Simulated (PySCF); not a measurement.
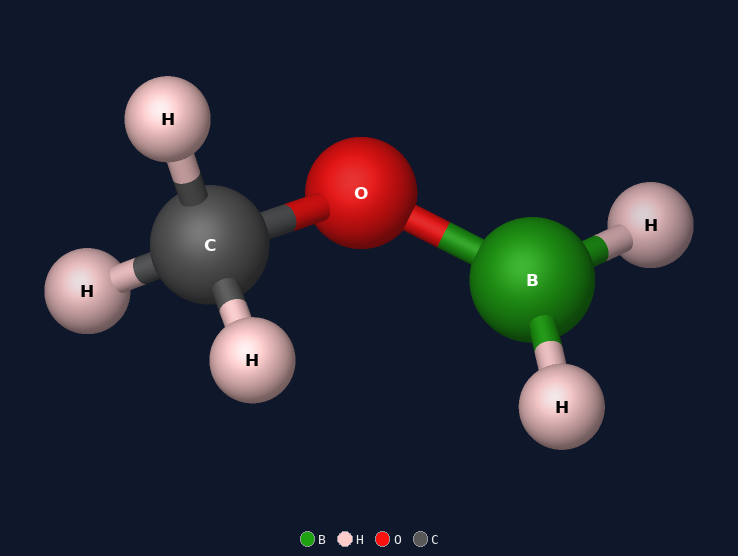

Figure made from data computed with PySCF.

Rendered structure (ball-and-stick style).

Describe the molecule.

It has 8 atoms: 1 carbon, 5 hydrogen, 1 boron and 1 oxygen (CH5BO). The point group is Cs. Coordination: 1 B trigonal planar; 1 O bent; 1 C tetrahedral.

Timing: the PBE0-D4/def2-TZVP relaxation behind this (8 atoms in its input) took 19 s of wall time on 4 threads of Arm Neoverse V1. The host was shared with other jobs, which can slow a run.
